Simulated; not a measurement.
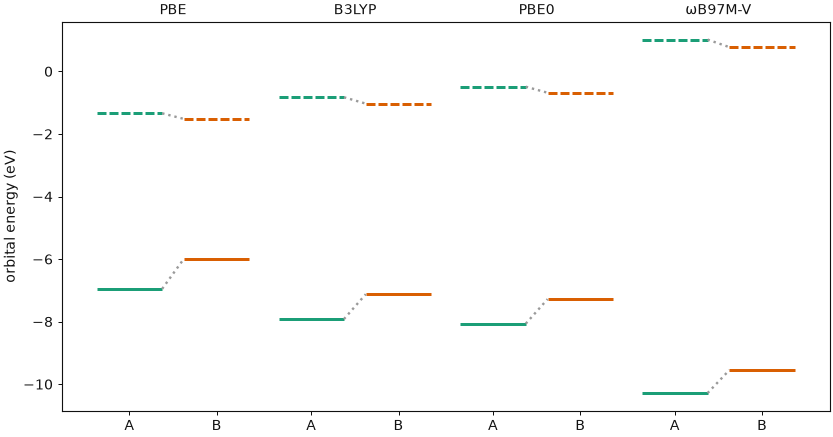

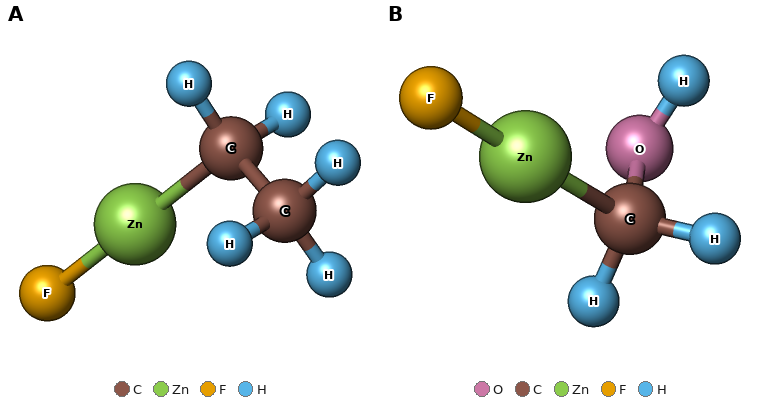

One change: A, C₂H₅FZn (SMILES C[CH2][Zn][F]), becomes B, CH₃FOZn (SMILES O[CH2][Zn][F]). CH₃ on C is replaced by OH. HOMO (solid) and LUMO (dashed) computed in def2-TZVPP at PBE0-D4/def2-TZVP geometries, both minima by their frequencies, gas phase. Empty levels above zero depend strongly on the basis.

> What does the change do to HOMO and LUMO?

PBE: the HOMO rises by 0.97 eV, the LUMO falls by 0.18 eV, and the separation goes from 5.61 to 4.47 eV. B3LYP: the HOMO rises by 0.79 eV, the LUMO falls by 0.20 eV, and the separation goes from 7.09 to 6.09 eV. PBE0: the HOMO rises by 0.78 eV, the LUMO falls by 0.19 eV, and the separation goes from 7.57 to 6.60 eV. ωB97M-V: the HOMO rises by 0.74 eV, the LUMO falls by 0.24 eV, and the separation goes from 11.30 to 10.32 eV.

> Do the functionals agree on the effect?

They agree on the direction for both levels; the HOMO shift lies between 0.74 and 0.97 eV and the LUMO shift between −0.24 and −0.18 eV, while the separations themselves differ by up to 5.9 eV between functionals.

Note: one conformer of each flexible molecule.
